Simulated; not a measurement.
# The perfect (9,0) GaN nanotube, part 3 of 4

Aim: is the (9,0) GaN nanotube a metal or a semiconductor?

DFT PBE, plane waves, PAW; relaxation of a wire's period (the session's first sound run).

So far, band gap (eV): step 3 (bands of the perfect wire) 1.95.

## 4. Strain along the wire, period over the relaxed period 0.96, k-mesh 1×1×12

This step: DFT PBE, plane waves, PAW; relaxation at a fixed period.

The period is set to 0.96 times the relaxed one and the atoms relax within it: strain changes bond lengths and angles, which shifts the bands against each other. Against the first PBE run of this kind, the mesh along the wire has 12 points against 15.

The cell differs from the one that the last finished run ended in (c 5.536 → 5.314 Å).

input.yaml

```yaml
crystal:
  lattice:
    - [15.98, 0.0, 0.0]
    - [0.0, 15.84, 0.0]
    - [0.0, 0.0, 5.3144233589]
  atoms:
    - { symbol: Ga, position: [0.229476307, 0.599273439, 0.9992918] }
    - { symbol: Ga, position: [0.229476307, 0.400726561, 0.9992918] }
    - { symbol: Ga, position: [0.356101533, 0.751293851, 0.999286458] }
    - { symbol: Ga, position: [0.356101533, 0.248706149, 0.999286458] }
    - { symbol: Ga, position: [0.549955031, 0.785734202, 0.999282508] }
    - { symbol: Ga, position: [0.549955031, 0.214265798, 0.999282508] }
    - { symbol: Ga, position: [0.720464955, 0.686540563, 0.999288448] }
    - { symbol: Ga, position: [0.720464955, 0.313459437, 0.999288448] }
    - { symbol: Ga, position: [0.787904972, 0.5, 0.999290017] }
    - { symbol: "N", position: [0.222250699, 0.601932377, 0.334050838] }
    - { symbol: "N", position: [0.222250699, 0.398067623, 0.334050838] }
    - { symbol: "N", position: [0.352259638, 0.758017988, 0.334043546] }
    - { symbol: "N", position: [0.352259638, 0.241982012, 0.334043546] }
    - { symbol: "N", position: [0.551285551, 0.793362458, 0.334036635] }
    - { symbol: "N", position: [0.551285551, 0.206637542, 0.334036635] }
    - { symbol: "N", position: [0.726356436, 0.691532715, 0.334045967] }
    - { symbol: "N", position: [0.726356436, 0.308467285, 0.334045967] }
    - { symbol: "N", position: [0.795601603, 0.5, 0.334057579] }
    - { symbol: Ga, position: [0.21207163, 0.5, 0.499290017] }
    - { symbol: Ga, position: [0.279511647, 0.686540563, 0.499288448] }
    - { symbol: Ga, position: [0.279511647, 0.313459437, 0.499288448] }
    - { symbol: Ga, position: [0.450021572, 0.785734202, 0.499282508] }
    - { symbol: Ga, position: [0.450021572, 0.214265798, 0.499282508] }
    - { symbol: Ga, position: [0.643875069, 0.751293851, 0.499286458] }
    - { symbol: Ga, position: [0.643875069, 0.248706149, 0.499286458] }
    - { symbol: Ga, position: [0.770500296, 0.599273439, 0.4992918] }
    - { symbol: Ga, position: [0.770500296, 0.400726561, 0.4992918] }
    - { symbol: "N", position: [0.204375, 0.5, 0.834057579] }
    - { symbol: "N", position: [0.273620166, 0.691532715, 0.834045967] }
    - { symbol: "N", position: [0.273620166, 0.308467285, 0.834045967] }
    - { symbol: "N", position: [0.448691051, 0.793362458, 0.834036635] }
    - { symbol: "N", position: [0.448691051, 0.206637542, 0.834036635] }
    - { symbol: "N", position: [0.647716964, 0.758017988, 0.834043546] }
    - { symbol: "N", position: [0.647716964, 0.241982012, 0.834043546] }
    - { symbol: "N", position: [0.777725903, 0.601932377, 0.834050838] }
    - { symbol: "N", position: [0.777725903, 0.398067623, 0.834050838] }
kpoints:
  mp_grid: { grid: [1, 1, 12] }
  band_path: { path: ["Γ", Z], npoints: 90 }
scf:
  occupations: { method: fermi_dirac, width: 0.05 }
hamiltonian:
  xc: pbe
relax:
  max_steps: 40
  f_tol: 0.02
output:
  stress: true
```

Command:

```
> dft run input.yaml --threads 4 --pin off --max-ram 16384MiB --backend cpu --events-out ev --progress --plain --runs-dir out
```

Numbers of over 12 decimals in the logs are rounded to 6 here.

The log of the run:

```text
Warning: output.stress: scf.convergence.dr2_threshold = 1e-7 eV (the SCF's general default) is looser than the 3.6e-9 eV advised for a printed stress (1e-10 eV for each atom of the cell: 36). What an SCF threshold leaves in a stress goes as its square root, and in the free energy as the threshold itself, and one threshold admits the most on a small cell: [figures from the program's tests cut] Every solve of this run  [...]
[...]
Crystal: 36 atoms, lattice volume = 1345.204 Å³
Basis set: ecut = 420 eV, 26273 PW (Γ), exchange–correlation on 216×216×72 points (8 copies of the dense FFT grid, shifted against one another)
Bands: 198, of which v1, the nominal top of the filled ones, is band 162 counted from 1 (161 counted from 0)
Symmetry: 4 space group operations
[...]
k-points: 7 of 12 (time reversal used)
[...]
SCF iter   1: F=—  HF=-75006.579607 eV  |F-HF|=—  |Δ(HF+E_count)|=         —  Δρ=1.91e-3  dr2=3.99e-2  ethr=1.77e-3  ⟨swp⟩=6.1  Hψ=5681  notcnv=0  defer=75
[...]
SCF iter   6: F=-75006.619202 eV  HF=-75006.619202 eV  |F-HF|=1.24e-7  |Δ(HF+E_count)|=   8.37e-6  Δρ=1.11e-5  dr2=1.97e-6  ethr=2.53e-9  ⟨swp⟩=2.0  Hψ=4663  notcnv=0
SCF 1 converged in 6 iterations: F = -75006.619202 eV  dr2 = 1.97e-6
[...]
relax step   1: F+E_penalty+E_count = -75006.61920202 eV  Δ(F+E_penalty+E_count) = +0.000e0 eV  max|allowed force component| = 9.324e-1 eV/Å  Δτ_max = 0.0000 Å  (6 SCF iters, dr2 threshold 1.00e-5 eV, accepted)
[...]
SCF iter   6: F=-75007.003072 eV  HF=-75007.003083 eV  |F-HF|=1.15e-5  |Δ(HF+E_count)|=   3.94e-5  Δρ=2.92e-5  dr2=7.25e-6  ethr=1.68e-8  ⟨swp⟩=4.0  Hψ=4667  notcnv=0
SCF 2 converged in 6 iterations: F = -75007.003072 eV  dr2 = 7.25e-6
[...]
relax step   2: F+E_penalty+E_count = -75007.00307162 eV  Δ(F+E_penalty+E_count) = -3.839e-1 eV  max|allowed force component| = 5.929e-1 eV/Å  Δτ_max = 0.0564 Å  (6 SCF iters, dr2 threshold 5.43e-5 eV, accepted)
SCF iter   1: F=—  HF=-75007.287602 eV  |F-HF|=—  |Δ(HF+E_count)|=         —  Δρ=4.19e-3  dr2=3.10e-1  ethr=6.14e-4  ⟨swp⟩=3.9  Hψ=3073  notcnv=0  defer=195
[...]
SCF iter   6: F=-75007.203838 eV  HF=-75007.203844 eV  |F-HF|=6.41e-6  |Δ(HF+E_count)|=   1.88e-5  Δρ=2.35e-5  dr2=5.13e-6  ethr=6.78e-9  ⟨swp⟩=4.0  Hψ=4777  notcnv=0
SCF 3 converged in 6 iterations: F = -75007.203838 eV  dr2 = 5.13e-6
[...]
relax step   3: F+E_penalty+E_count = -75007.20383792 eV  Δ(F+E_penalty+E_count) = -2.008e-1 eV  max|allowed force component| = 3.536e-2 eV/Å  Δτ_max = 0.0476 Å  (6 SCF iters, dr2 threshold 2.20e-5 eV, accepted)
SCF iter   1: F=—  HF=-75007.210864 eV  |F-HF|=—  |Δ(HF+E_count)|=         —  Δρ=8.13e-4  dr2=1.81e-2  ethr=3.72e-5  ⟨swp⟩=2.6  Hψ=2924  notcnv=0  defer=195
[...]
SCF iter   7: F=-75007.206268 eV  HF=-75007.206268 eV  |F-HF|=5.41e-9  |Δ(HF+E_count)|=   1.48e-7  Δρ=1.77e-6  dr2=3.94e-8  ethr=3.09e-11  ⟨swp⟩=3.0  Hψ=5939  notcnv=0
SCF 4 converged in 7 iterations: F = -75007.206268 eV  dr2 = 3.94e-8
relax step   4: F+E_penalty+E_count = -75007.20626789 eV  Δ(F+E_penalty+E_count) = -2.430e-3 eV  max|allowed force component| = 9.801e-3 eV/Å  Δτ_max = 0.0125 Å  (7 SCF iters, accepted)
[...]
the band table was solved once a step of the walk had ended and its energy, with any forces and stress, was formed, with the checks that follow a solve (6449 applications of the Hamiltonian). They found nothing against the state; the energy, forces and stress were not computed again (output.eigenvalues in the input reference)
[...]
SCF converged after 7 iterations
Free energy (F): -75007.206268 eV
[...]
Internal energy: -75007.206268 eV  (E = F + TS)
E sigma→0 (E₀):  -75007.206268 eV
Fermi energy:    0.161789 eV
[...]
--- Forces (eV/Å), atoms counted from 1 ---
  atom   1  Ga    -0.00824582     0.00289957    -0.00947108
  atom   2  Ga    -0.00824582    -0.00289957    -0.00947108
  atom   3  Ga    -0.00435613     0.00743235    -0.00938965
  atom   4  Ga    -0.00435613    -0.00743235    -0.00938965
  atom   5  Ga     0.00161619     0.00828133    -0.00949095
  atom   6  Ga     0.00161619    -0.00828133    -0.00949095
  atom   7  Ga     0.00658195     0.00548222    -0.00980017
  atom   8  Ga     0.00658195    -0.00548222    -0.00980017
  atom   9  Ga     0.00851707     0.00000000    -0.00939847
  atom  10  N      0.00880814    -0.00332334     0.00935981
  atom  11  N      0.00880814     0.00332334     0.00935981
  atom  12  N      0.00416182    -0.00850093     0.00957143
  atom  13  N      0.00416182     0.00850093     0.00957143
  atom  14  N     -0.00129270    -0.00921642     0.00942995
  atom  15  N     -0.00129270     0.00921642     0.00942995
  atom  16  N     -0.00699577    -0.00630520     0.00972819
  atom  17  N     -0.00699577     0.00630520     0.00972819
  atom  18  N     -0.00922190     0.00000000     0.00953567
  atom  19  Ga    -0.00851707     0.00000000    -0.00939847
  atom  20  Ga    -0.00658195     0.00548222    -0.00980017
  atom  21  Ga    -0.00658195    -0.00548222    -0.00980017
  atom  22  Ga    -0.00161619     0.00828133    -0.00949095
  atom  23  Ga    -0.00161619    -0.00828133    -0.00949095
  atom  24  Ga     0.00435613     0.00743235    -0.00938965
  atom  25  Ga     0.00435613    -0.00743235    -0.00938965
  atom  26  Ga     0.00824582     0.00289957    -0.00947108
  atom  27  Ga     0.00824582    -0.00289957    -0.00947108
  atom  28  N      0.00922190     0.00000000     0.00953567
  atom  29  N      0.00699577    -0.00630520     0.00972819
  atom  30  N      0.00699577     0.00630520     0.00972819
  atom  31  N      0.00129270    -0.00921642     0.00942995
  atom  32  N      0.00129270     0.00921642     0.00942995
  atom  33  N     -0.00416182    -0.00850093     0.00957143
  atom  34  N     -0.00416182     0.00850093     0.00957143
  atom  35  N     -0.00880814    -0.00332334     0.00935981
  atom  36  N     -0.00880814     0.00332334     0.00935981
  max |Σ_I F_I| component: 2.45e-5 eV/Å
--- Stress (GPa, compression-positive) ---
       -0.009745       0.000000       0.000000
        0.000000      -0.008318       0.000000
        0.000000       0.000000       4.489661
  P = ⅓ Tr σ = 1.4905 GPa (14.905 kbar)
--- Band table (eV; the first three rows and the last of 7) ---
  k-point 0: bands = [... 158 lower, -1.0661, -0.9362, -0.9325, -0.8723, 1.1520, 1.8662, 1.8730, 2.7606, ... 32 higher]
  k-point 1: bands = [... 158 lower, -1.1087, -1.0469, -0.9617, -0.9581, 1.2850, 1.9453, 1.9521, 2.7887, ... 32 higher]
  k-point 2: bands = [... 158 lower, -1.1233, -1.1215, -1.0365, -1.0334, 1.5904, 2.1620, 2.1690, 2.8818, ... 32 higher]
  k-point 6: bands = [... 158 lower, -1.3033, -1.3033, -1.2982, -1.2982, 2.9920, 2.9920, 3.5365, 3.5365, ... 32 higher]
--- Relaxed structure (4 steps of the walk, 4 accepted, 0 SCFs on fresh bases) ---
  F+E_penalty+E_count = -75007.20626789 eV   max|allowed force component| = 9.801e-3 eV/Å
  atoms:
    - { symbol: Ga, position: [0.224527, 0.601012, 0.994536] }
    - { symbol: Ga, position: [0.224527, 0.398988, 0.994536] }
    - { symbol: Ga, position: [0.353537, 0.755598, 0.994526] }
    - { symbol: Ga, position: [0.353537, 0.244402, 0.994526] }
    - { symbol: Ga, position: [0.550840, 0.790594, 0.994521] }
    - { symbol: Ga, position: [0.550840, 0.209406, 0.994521] }
    - { symbol: Ga, position: [0.724446, 0.689776, 0.994525] }
    - { symbol: Ga, position: [0.724446, 0.310224, 0.994525] }
    - { symbol: Ga, position: [0.793206, 0.5, 0.994544] }
    - { symbol: N, position: [0.215996, 0.604164, 0.338816] }
    - { symbol: N, position: [0.215996, 0.395836, 0.338816] }
    - { symbol: N, position: [0.349016, 0.763528, 0.338798] }
    - { symbol: N, position: [0.349016, 0.236472, 0.338798] }
    - { symbol: N, position: [0.552401, 0.799572, 0.338790] }
    - { symbol: N, position: [0.552401, 0.200428, 0.338790] }
    - { symbol: N, position: [0.731379, 0.695663, 0.338801] }
    - { symbol: N, position: [0.731379, 0.304337, 0.338801] }
    - { symbol: N, position: [0.802325, 0.5, 0.338830] }
    - { symbol: Ga, position: [0.206771, 0.5, 0.494544] }
    - { symbol: Ga, position: [0.275530, 0.689776, 0.494525] }
    - { symbol: Ga, position: [0.275530, 0.310224, 0.494525] }
    - { symbol: Ga, position: [0.449137, 0.790594, 0.494521] }
    - { symbol: Ga, position: [0.449137, 0.209406, 0.494521] }
    - { symbol: Ga, position: [0.646440, 0.755598, 0.494526] }
    - { symbol: Ga, position: [0.646440, 0.244402, 0.494526] }
    - { symbol: Ga, position: [0.775449, 0.601012, 0.494536] }
    - { symbol: Ga, position: [0.775449, 0.398988, 0.494536] }
    - { symbol: N, position: [0.197652, 0.5, 0.838830] }
    - { symbol: N, position: [0.268597, 0.695663, 0.838801] }
    - { symbol: N, position: [0.268597, 0.304337, 0.838801] }
    - { symbol: N, position: [0.447575, 0.799572, 0.838790] }
    - { symbol: N, position: [0.447575, 0.200428, 0.838790] }
    - { symbol: N, position: [0.650961, 0.763528, 0.838798] }
    - { symbol: N, position: [0.650961, 0.236472, 0.838798] }
    - { symbol: N, position: [0.783980, 0.604164, 0.838816] }
    - { symbol: N, position: [0.783980, 0.395836, 0.838816] }
```

It took 19 min on 4 threads of Arm Neoverse V1, shared host; peak memory 14 GiB.

Step by step:

```
step  energy less that of the first step (eV)  largest force component (eV/Å)
   1                                   0.0000                          0.9324
   2                                  -0.3839                          0.5929
   3                                  -0.5846                          0.0354
   4                                  -0.5871                          0.0098
```

Forces are held to the 4 operations that the run works with; a distortion that breaks them can't arise in this run.

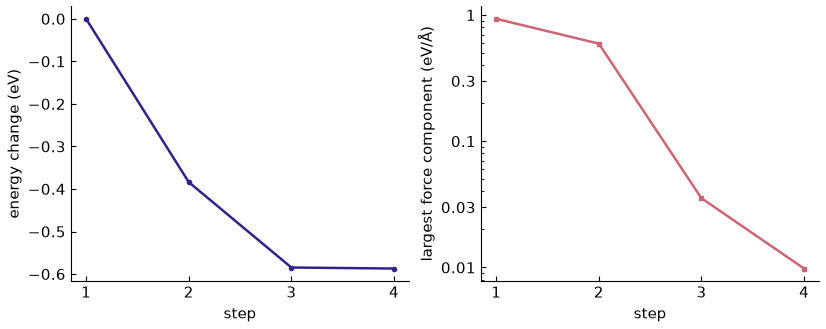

Energy and largest force along the relaxation.

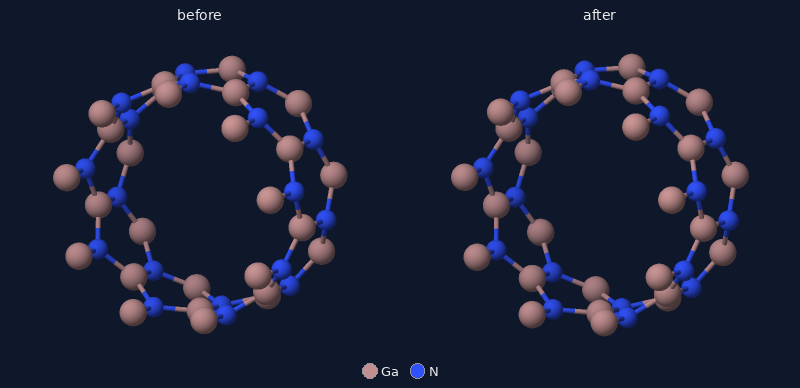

Before and after, at one scale.

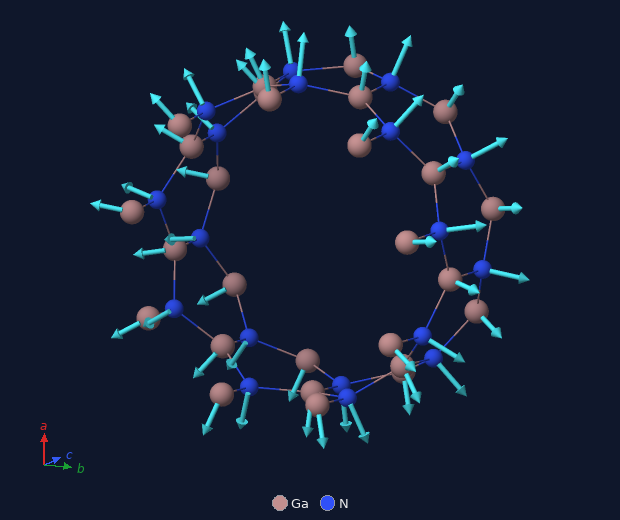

Displacements in the relaxation, exaggerated; the longest in the cell stands for 0.11 Å. Some periodic images of atoms are drawn too.

The atoms that moved most (Å):

```csv
atom,dx,dy,dz,length
N28,-0.107,0.000,0.025,0.110
N18,0.107,0.000,0.025,0.110
N36,0.100,-0.035,0.025,0.109
N35,0.100,0.035,0.025,0.109
N11,-0.100,-0.035,0.025,0.109
N10,-0.100,0.035,0.025,0.109
N17,0.080,-0.065,0.025,0.107
N16,0.080,0.065,0.025,0.107
```

Final coordinates:

```cif
data_structure
_symmetry_space_group_name_H-M 'P 1'
_symmetry_Int_Tables_number 1
_cell_length_a 15.9800
_cell_length_b 15.8400
_cell_length_c 5.3144
_cell_angle_alpha 90.000
_cell_angle_beta 90.000
_cell_angle_gamma 90.000
_cell_volume 1345.20
loop_
_atom_site_label
_atom_site_type_symbol
_atom_site_fract_x
_atom_site_fract_y
_atom_site_fract_z
_atom_site_occupancy
Ga1 Ga 0.22453 0.60101 0.99454 1
Ga2 Ga 0.22453 0.39899 0.99454 1
Ga3 Ga 0.35354 0.75560 0.99453 1
Ga4 Ga 0.35354 0.24440 0.99453 1
Ga5 Ga 0.55084 0.79059 0.99452 1
Ga6 Ga 0.55084 0.20941 0.99452 1
Ga7 Ga 0.72445 0.68978 0.99453 1
Ga8 Ga 0.72445 0.31022 0.99453 1
Ga9 Ga 0.79321 0.50000 0.99454 1
N10 N 0.21600 0.60416 0.33882 1
N11 N 0.21600 0.39584 0.33882 1
N12 N 0.34902 0.76353 0.33880 1
N13 N 0.34902 0.23647 0.33880 1
N14 N 0.55240 0.79957 0.33879 1
N15 N 0.55240 0.20043 0.33879 1
N16 N 0.73138 0.69566 0.33880 1
N17 N 0.73138 0.30434 0.33880 1
N18 N 0.80232 0.50000 0.33883 1
Ga19 Ga 0.20677 0.50000 0.49454 1
Ga20 Ga 0.27553 0.68978 0.49453 1
Ga21 Ga 0.27553 0.31022 0.49453 1
Ga22 Ga 0.44914 0.79059 0.49452 1
Ga23 Ga 0.44914 0.20941 0.49452 1
Ga24 Ga 0.64644 0.75560 0.49453 1
Ga25 Ga 0.64644 0.24440 0.49453 1
Ga26 Ga 0.77545 0.60101 0.49454 1
Ga27 Ga 0.77545 0.39899 0.49454 1
N28 N 0.19765 0.50000 0.83883 1
N29 N 0.26860 0.69566 0.83880 1
N30 N 0.26860 0.30434 0.83880 1
N31 N 0.44758 0.79957 0.83879 1
N32 N 0.44758 0.20043 0.83879 1
N33 N 0.65096 0.76353 0.83880 1
N34 N 0.65096 0.23647 0.83880 1
N35 N 0.78398 0.60416 0.83882 1
N36 N 0.78398 0.39584 0.83882 1
```

Numbers from this step:

```
band gap : 2.024 eV
```

Electronic bands along the path, in eV, zero at the Fermi level; v1 is the highest filled band, c1 the lowest empty one:

```csv
point,v4,v3,v2,v1,c1,c2,c3,c4
Γ,-1.23,-1.10,-1.09,-1.03,0.99,1.70,1.71,2.60
Z,-1.47,-1.47,-1.46,-1.46,2.83,2.83,3.37,3.37
```

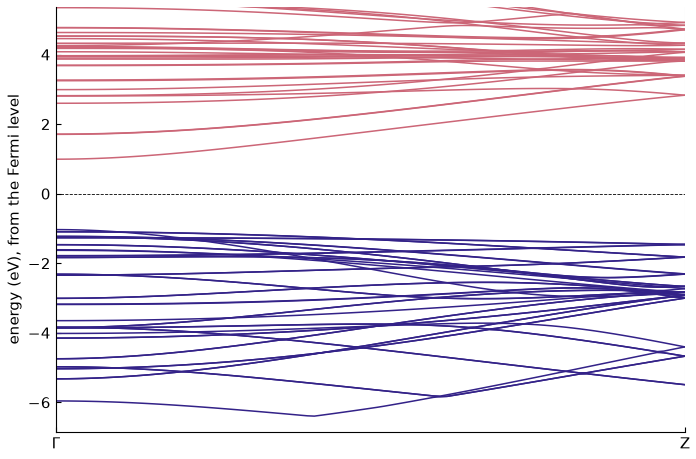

Electronic bands along the path; lines of filled and empty bands in two colours.

The gap is 2.02 eV, against 1.95 eV under PBE at the relaxed period.

## 5. Strain along the wire, period over the relaxed period 0.98, k-mesh 1×1×12

The period is set to 0.98 times the relaxed one and the atoms relax within it: strain changes bond lengths and angles, which shifts the bands against each other. Against the first PBE run of this kind, the mesh along the wire has 12 points against 15.

The cell differs from the one that the last finished run ended in (c 5.314 → 5.425 Å).

input.yaml: that of step 4 with these lines changed.

```diff
@@ -4,3 +4,3 @@
     - [0.0, 15.84, 0.0]
-    - [0.0, 0.0, 5.3144233589]
+    - [0.0, 0.0, 5.4251405122]
   atoms:
```

The log of the run:

```text
[...]
Crystal: 36 atoms, lattice volume = 1373.229 Å³
Basis set: ecut = 420 eV, 26779 PW (Γ), exchange–correlation on 216×216×80 points (8 copies of the dense FFT grid, shifted against one another)
Bands: 198, of which v1, the nominal top of the filled ones, is band 162 counted from 1 (161 counted from 0)
Symmetry: 4 space group operations
[...]
- { symbol: Ga, position: [0.645140, 0.246573, 0.497050] }
    - { symbol: Ga, position: [0.772932, 0.600134, 0.497054] }
    - { symbol: Ga, position: [0.772932, 0.399866, 0.497054] }
[...]
- { symbol: N, position: [0.649150, 0.760450, 0.836281] }
    - { symbol: N, position: [0.649150, 0.239550, 0.836281] }
    - { symbol: N, position: [0.780482, 0.602917, 0.836288] }
    - { symbol: N, position: [0.780482, 0.397083, 0.836288] }
[key lines of the parts left out:]
SCF converged after 3 iterations
Free energy (F): -75007.799521 eV
Fermi energy:    0.058471 eV
P = ⅓ Tr σ = 0.7984 GPa (7.984 kbar)
```

Run time: 19 min. Hardware: 4 threads; peak memory 14 GiB.

The steps of the relaxation:

```csv
step,energy less that of the first step (eV),largest force component (eV/Å)
1,0.0000,0.3963
2,-0.0842,0.2579
3,-0.1257,0.0168
4,-0.1257,0.0168
```

Forces are held to the 4 operations that the run works with; a distortion that breaks them can't arise in this run.

The atoms that moved most (Å):

| atom | dx | dy | dz | length |
| --- | --- | --- | --- | --- |
| N28 | -0.047 | 0.000 | 0.012 | 0.049 |
| N18 | 0.047 | 0.000 | 0.012 | 0.049 |
| N35 | 0.044 | 0.016 | 0.012 | 0.048 |
| N36 | 0.044 | -0.016 | 0.012 | 0.048 |
| N10 | -0.044 | 0.016 | 0.012 | 0.048 |
| N11 | -0.044 | -0.016 | 0.012 | 0.048 |
| N16 | 0.035 | 0.029 | 0.012 | 0.047 |
| N17 | 0.035 | -0.029 | 0.012 | 0.047 |

Final coordinates:

```xyz
36
Lattice="15.9800 0.0000 0.0000 0.0000 15.8400 0.0000 0.0000 0.0000 5.4251" Properties=species:S:1:pos:R:3
Ga    3.6282    9.5061    5.4092
Ga    3.6282    6.3339    5.4092
Ga    5.6703   11.9343    5.4091
Ga    5.6703    3.9057    5.4091
Ga    8.7953   12.4841    5.4091
Ga    8.7953    3.3559    5.4091
Ga   11.5444   10.9002    5.4091
Ga   11.5444    4.9398    5.4091
Ga   12.6322    7.9200    5.4092
N     3.5075    9.5502    1.8244
N     3.5075    6.2898    1.8244
N     5.6062   12.0455    1.8244
N     5.6062    3.7945    1.8244
N     8.8174   12.6103    1.8243
N     8.8174    3.2297    1.8243
N    11.6426   10.9828    1.8244
N    11.6426    4.8572    1.8244
N    12.7610    7.9200    1.8245
Ga    3.3474    7.9200    2.6966
Ga    4.4353   10.9002    2.6966
Ga    4.4353    4.9398    2.6966
Ga    7.1844   12.4841    2.6965
Ga    7.1844    3.3559    2.6965
Ga   10.3093   11.9343    2.6966
Ga   10.3093    3.9057    2.6966
Ga   12.3515    9.5061    2.6966
Ga   12.3515    6.3339    2.6966
N     3.2186    7.9200    4.5370
N     4.3370   10.9828    4.5370
N     4.3370    4.8572    4.5370
N     7.1622   12.6103    4.5369
N     7.1622    3.2297    4.5369
N    10.3734   12.0455    4.5369
N    10.3734    3.7945    4.5369
N    12.4721    9.5502    4.5370
N    12.4721    6.2898    4.5370
```

The gap is 2.03 eV, against 1.95 eV under PBE at the relaxed period.

[end of part 3 of 4]

[Logs are printed without paths, hosts, clocks, repeated set-up lines and the standing remarks that a program may print on its own settings, such as how far it seeks lower states.]

[Hosts, paths, dates, database ids (printed as entryN), source tags and the programs' standing remarks are cut or masked in the printed files.]
